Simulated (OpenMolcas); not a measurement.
# HLi (SMILES [LiH]), step by step

Wanted: a single-point energy (UHF/6-31G**), then a single-point energy (CASSCF(2,2)/6-31G**), then a single-point energy (CASPT2(2,2)/6-31G**), then the energy (NEVPT2(2,2)/6-31G**), then a single-point energy (MRCI(2,2)/6-31G**) of HLi. 

Program for the calculation: OpenMolcas 26.06.

### 1 The structure to begin with

The species is HLi (2 atoms), typed as a singlet with charge 0. As SMILES, `[LiH]`. The start is not the relaxed shape.

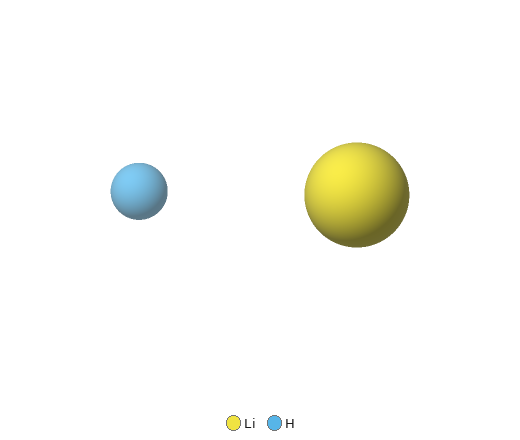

The structure, seen from a chosen angle (lithium yellow, hydrogen blue).

### 2 The energy at UHF/6-31G(d,p) (spherical functions) (run 1)

step1.input

```
>>> EXPORT MOLCAS_PRINT=2

&GATEWAY
  BasLib = $CurrDir
  Coord
  2
  angstrom
  Li       0.000000       0.000000      -0.797800
  H        0.000000       0.000000       1.595700
  Basis = 6-31Gss
  Group = NoSym

&SEWARD

&SCF
  UHF
  Scramble = 0.25
  PrOrbitals = 1 1
```

The basis set 6-31G** is read from a file made from the Basis Set Exchange's data (not shown).

On the command line:

```sh
export MOLCAS_MEM=1860
pymolcas step1.input > step1.log
```

Output, cut to the lines that bear on the results:

```text
--- Start Module: gateway ---
[...]
--- Stop Module: gateway /rc=_RC_ALL_IS_WELL_ ---
--- Start Module: seward ---
[...]
      Basis functions           19
--- Stop Module: seward /rc=_RC_ALL_IS_WELL_ ---
--- Start Module: scf ---
[...]
       Convergence after  15 Iterations
[...]
::    Total SCF energy                                 -7.9489151391
[...]
      Total spin, S                                     0.2887036183
[...]
      Total electronic charge=    4.000000
      Total            charge=   -0.000000
[...]
      Dipole Moment (debye):
      Origin of the operator (angstrom)=    0.0000    0.0000   -0.4972
                   X=  1.3361E-14               Y= -1.0888E-14               Z= -5.5163E+00           Total=  5.5163E+00
      Quadrupole Moment (debye*angstrom):
[...]
--- Stop Module: scf /rc=_RC_ALL_IS_WELL_ ---
[...]
```

Wall time 1.7 s (1 thread of Arm Neoverse V1, shared host); peak memory 0.37 GiB.

### 3 The energy at CASSCF(2,2)/6-31G(d,p) (spherical functions) (run 2)

step2.inp

```
* HLi CASSCF
>>> EXPORT MOLCAS_PRINT=2

&GATEWAY
 BASLIB = $CurrDir
 COORD
 2
 angstrom
 Li       0.000000       0.000000      -0.797800
 H        0.000000       0.000000       1.595700
 BASIS = 6-31Gss
 GROUP = NoSym

&SEWARD

&RASSCF
 FILEORB = $CurrDir/step1.UnaOrb
 SPIN = 1
 NACTEL = 2 0 0
 INACTIVE = 1
 RAS2 = 2
 ORBLISTING = Nothing
 ORBAPPEAR = Compact
```

The basis set 6-31G** is read from a file made from the Basis Set Exchange's data (not shown).

On the command line:

```sh
export MOLCAS_MEM=1860
pymolcas step2.inp > step2.log
```

Output, cut to the lines that bear on the results:

```text
--- Start Module: gateway ---
[...]
--- Stop Module: gateway /rc=_RC_ALL_IS_WELL_ ---
--- Start Module: seward ---
[...]
      Basis functions           19
--- Stop Module: seward /rc=_RC_ALL_IS_WELL_ ---
--- Start Module: rasscf ---
[...]
      Number of active orbitals                  2
[...]
      Spin quantum number                      0.0
[...]
      Active orbitals                            2
[...]
      Number of CSFs                             3
[...]
      Number of root(s) required                 1
[...]
      Convergence after 13 iterations
[...]
      printout of CI-coefficients larger than  0.05 for root  1
      energy=      -7.972843
      conf/sym  11     Coeff  Weight
             1  20   0.97043 0.94174
             3  02  -0.24137 0.05826
      Natural orbitals and occupation numbers for root  1
      sym 1:   1.883482   0.116518
      ************************************************************************************************************************
      *                                                    Final results                                                     *
[...]
::    RASSCF root number  1 Total energy:     -7.97284277
[...]
      Total electronic charge=    4.000000
      Total            charge=   -0.000000
[...]
      Dipole Moment (debye):
      Origin of the operator (angstrom)=    0.0000    0.0000   -0.4972
                   X=  7.2333E-13               Y=  5.2010E-13               Z= -6.1801E+00           Total=  6.1801E+00
      Quadrupole Moment (debye*angstrom):
[...]
--- Stop Module: rasscf /rc=_RC_ALL_IS_WELL_ ---
[...]
```

Run time: 1.8 s. Hardware: 1 thread of Arm Neoverse V1, shared host; peak memory 0.37 GiB.

### 4 A single-point energy at CASPT2(2,2)/6-31G(d,p) (spherical functions) (run 3)

step3.inp

```
* HLi CASPT2

&GATEWAY
 BASLIB
 $CurrDir
 COORD
 2
 angstrom
 Li       0.000000       0.000000      -0.797800
 H        0.000000       0.000000       1.595700
 BASIS
 6-31Gss
 GROUP
 NoSym

&SEWARD

&RASSCF
 FILEORB
 $CurrDir/step2.RasOrb
 SPIN
 1
 NACTEL
 2 0 0
 INACTIVE
 1
 RAS2
 2
 ORBLISTING
 Nothing
 ORBAPPEAR
 Compact

&CASPT2
 IMAGINARY
 0.1
 FROZEN
 0
```

The basis set 6-31G** is read from a file made from the Basis Set Exchange's data (not shown).

On the command line:

```sh
export MOLCAS_MEM=1860
pymolcas step3.inp > step3.log
```

Output, cut to the lines that bear on the results:

```text
--- Start Module: gateway ---
[...]
--- Stop Module: gateway /rc=_RC_ALL_IS_WELL_ ---
[...]
      Basis functions           19
[...]
--- Start Module: rasscf ---
[...]
      Number of active orbitals                  2
[...]
      Spin quantum number                      0.0
[...]
      Active orbitals                            2
[...]
      Number of CSFs                             3
[...]
      Number of root(s) required                 1
[...]
      Convergence after  4 iterations
[...]
      printout of CI-coefficients larger than  0.05 for root  1
      energy=      -7.972843
      conf/sym  11     Coeff  Weight
             1  20   0.97043 0.94174
             3  02  -0.24137 0.05826
      Natural orbitals and occupation numbers for root  1
      sym 1:   1.883484   0.116516
      ************************************************************************************************************************
      *                                                    Final results                                                     *
[...]
::    RASSCF root number  1 Total energy:     -7.97284277
[...]
      Total electronic charge=    4.000000
      Total            charge=   -0.000000
[...]
      Dipole Moment (debye):
      Origin of the operator (angstrom)=    0.0000    0.0000   -0.4972
                   X=  7.3953E-13               Y=  5.1684E-13               Z= -6.1802E+00           Total=  6.1802E+00
      Quadrupole Moment (debye*angstrom):
[...]
--- Stop Module: rasscf /rc=_RC_ALL_IS_WELL_ ---
--- Start Module: caspt2 ---
[...]
 ###    WARNING: User changed nr of frozen orbitals.                         ###
 ###############################################################################
[...]
      E2 (Variational):          -0.0045656919
      Total energy:              -7.9774084582
[...]
      Reference weight:           0.99798
[...]
::    CASPT2 Root  1     Total energy:     -7.97740846
[...]
--- Stop Module: caspt2 /rc=_RC_ALL_IS_WELL_ ---
[...]
```

It took 1.7 s on 1 thread of Arm Neoverse V1, shared host; peak memory 0.37 GiB.

### 5 A single-point energy at NEVPT2(2,2)/6-31G(d,p) (spherical functions) (run 4)

step4.inp

```
* HLi NEVPT2
>>> EXPORT MOLCAS_PRINT=2

&GATEWAY
 BasLib=$CurrDir
 Coord
 2
 angstrom
 Li       0.000000       0.000000      -0.797800
 H        0.000000       0.000000       1.595700
 Basis=6-31Gss
 Group=NoSym

&SEWARD

&RASSCF
 FileOrb=$CurrDir/step2.RasOrb
 Spin=1
 Nactel=2 0 0
 Inactive=1
 Ras2=2
 OrbListing=Nothing
 OrbAppear=Compact

&CASPT2
 SC-NEVPT2
 Frozen=0
```

The basis set 6-31G** is read from a file made from the Basis Set Exchange's data (not shown).

On the command line:

```sh
export MOLCAS_MEM=1860
pymolcas step4.inp > step4.log
```

Output, cut to the lines that bear on the results:

```text
--- Start Module: gateway ---
[...]
--- Stop Module: gateway /rc=_RC_ALL_IS_WELL_ ---
[...]
      Basis functions           19
[...]
--- Start Module: rasscf ---
[...]
      Number of active orbitals                  2
[...]
      Spin quantum number                      0.0
[...]
      Active orbitals                            2
[...]
      Number of CSFs                             3
[...]
      Number of root(s) required                 1
[...]
      Convergence after  4 iterations
[...]
      printout of CI-coefficients larger than  0.05 for root  1
      energy=      -7.972843
      conf/sym  11     Coeff  Weight
             1  20   0.97043 0.94174
             3  02  -0.24137 0.05826
      Natural orbitals and occupation numbers for root  1
      sym 1:   1.883484   0.116516
      ************************************************************************************************************************
      *                                                    Final results                                                     *
[...]
::    RASSCF root number  1 Total energy:     -7.97284277
[...]
      Total electronic charge=    4.000000
      Total            charge=   -0.000000
[...]
      Dipole Moment (debye):
      Origin of the operator (angstrom)=    0.0000    0.0000   -0.4972
                   X=  7.3953E-13               Y=  5.1684E-13               Z= -6.1802E+00           Total=  6.1802E+00
      Quadrupole Moment (debye*angstrom):
[...]
--- Stop Module: rasscf /rc=_RC_ALL_IS_WELL_ ---
--- Start Module: caspt2 ---
[...]
 ###    WARNING: User changed nr of frozen orbitals.                         ###
 ###############################################################################
[...]
      E2 (Variational):          -0.0039053170
[...]
      E2 (Variational):          -0.0039052839
      Total energy:              -7.9767480502
[...]
      Reference weight:           0.99872
[...]
::    SC-NEVPT2 Root  1     Total energy:     -7.97674805
[...]
--- Stop Module: caspt2 /rc=_RC_ALL_IS_WELL_ ---
[...]
```

Wall time 1.6 s (1 thread of Arm Neoverse V1, shared host); peak memory 0.37 GiB.

### 6 A single-point energy at MRCI(2,2)/6-31G(d,p) (spherical functions) (run 5)

step5.inp

```
* HLi MRCI

&GATEWAY
 BasLib
 $CurrDir
 Coord
 2
 angstrom
 Li       0.000000       0.000000      -0.797800
 H        0.000000       0.000000       1.595700
 Basis
 6-31Gss
 Group
 NoSym

&SEWARD

&RASSCF
 FileOrb
 $CurrDir/step2.RasOrb
 Spin
 1
 Nactel
 2 0 0
 Inactive
 1
 Ras2
 2
 OrbListing
 Nothing
 OrbAppear
 Compact

&MOTRA
 LumOrb
 Frozen
 0

&GUGA
 Electrons
 4
 Spin
 1
 Inactive
 1
 Active
 2
 CIAll
 1

&MRCI
 SDCI
```

The basis set 6-31G** is read from a file made from the Basis Set Exchange's data (not shown).

On the command line:

```sh
export MOLCAS_MEM=1860
pymolcas step5.inp > step5.log
```

Output, cut to the lines that bear on the results:

```text
--- Start Module: gateway ---
[...]
--- Stop Module: gateway /rc=_RC_ALL_IS_WELL_ ---
[...]
      Basis functions           19
[...]
      Number of active orbitals                  2
[...]
      Spin quantum number                      0.0
[...]
      Active orbitals                            2
[...]
      Number of CSFs                             3
[...]
      Number of root(s) required                 1
[...]
      Convergence after  4 iterations
[...]
      printout of CI-coefficients larger than  0.05 for root  1
      energy=      -7.972843
      conf/sym  11     Coeff  Weight
             1  20   0.97043 0.94174
             3  02  -0.24137 0.05826
      Natural orbitals and occupation numbers for root  1
      sym 1:   1.883484   0.116516
      ************************************************************************************************************************
      *                                                    Final results                                                     *
[...]
::    RASSCF root number  1 Total energy:     -7.97284277
[...]
      Dipole Moment (debye):
      Origin of the operator (angstrom)=    0.0000    0.0000   -0.4972
                   X=  7.3953E-13               Y=  5.1684E-13               Z= -6.1802E+00           Total=  6.1802E+00
      Quadrupole Moment (debye*angstrom):
[...]
      *** WARNING: Default frozen orbitals is overwritten by user input.
      *** Default values:   1
[...]
--- Start Module: guga ---
[...]
--- Stop Module: guga /rc=_RC_ALL_IS_WELL_ ---
--- Start Module: mrci ---
[...]
       (But an ACPF correction will be computed)
       USE THE DEFAULT ACPF G-VALUE GFAC=  0.50000000000000000
[...]
                      CI ENERGY:    -7.97847060
[...]
                ACPF CORRECTION:    -0.00000974
[...]
      Total electronic charge=    4.000000
      Total            charge=    0.000000
[...]
     ACPF CORRECTION:     -0.00000974
[...]
  CI State   1     Total energy:     -7.97847060     QDav:     -0.00001952     QACPF:     -0.00000974
[...]
--- Stop Module: mrci /rc=_RC_ALL_IS_WELL_ ---
[...]
```

Run time: 1.7 s. Hardware: 1 thread of Arm Neoverse V1, shared host; peak memory 0.37 GiB.

### 7 Summary of results

| quantity | value |
| --- | --- |
| run 1, UHF/6-31G**: total energy | -7.94892 Eh |
| run 1, UHF/6-31G**: dipole moment | 5.52 D |
| run 1, UHF/6-31G**: HOMO energy | -5.92 eV |
| run 1, UHF/6-31G**: LUMO energy | -0.01 eV |
| run 1, UHF/6-31G**: HOMO–LUMO gap | 5.90 eV |
| run 1, UHF/6-31G**: ⟨S²⟩ | 0.372 |
| run 2, CASSCF(2,2)/6-31G**: total energy | -7.97284 Eh |
| run 2, CASSCF(2,2)/6-31G**: dipole moment (CASSCF density) | 6.18 D |
| run 3, CASPT2(2,2)/6-31G**: total energy | -7.97741 Eh |
| run 3, CASPT2(2,2)/6-31G**: dipole moment (CASSCF density) | 6.18 D |
| run 4, NEVPT2(2,2)/6-31G**: total energy | -7.97675 Eh |
| run 4, NEVPT2(2,2)/6-31G**: dipole moment (CASSCF density) | 6.18 D |
| run 5, MRCI(2,2)/6-31G**: total energy | -7.97847 Eh |
| run 5, MRCI(2,2)/6-31G**: dipole moment (CASSCF density) | 6.18 D |

In words: ⟨S²⟩ (run 1, UHF/6-31G**) is 0.37 where a pure singlet has 0.00: the reference is spin-contaminated.
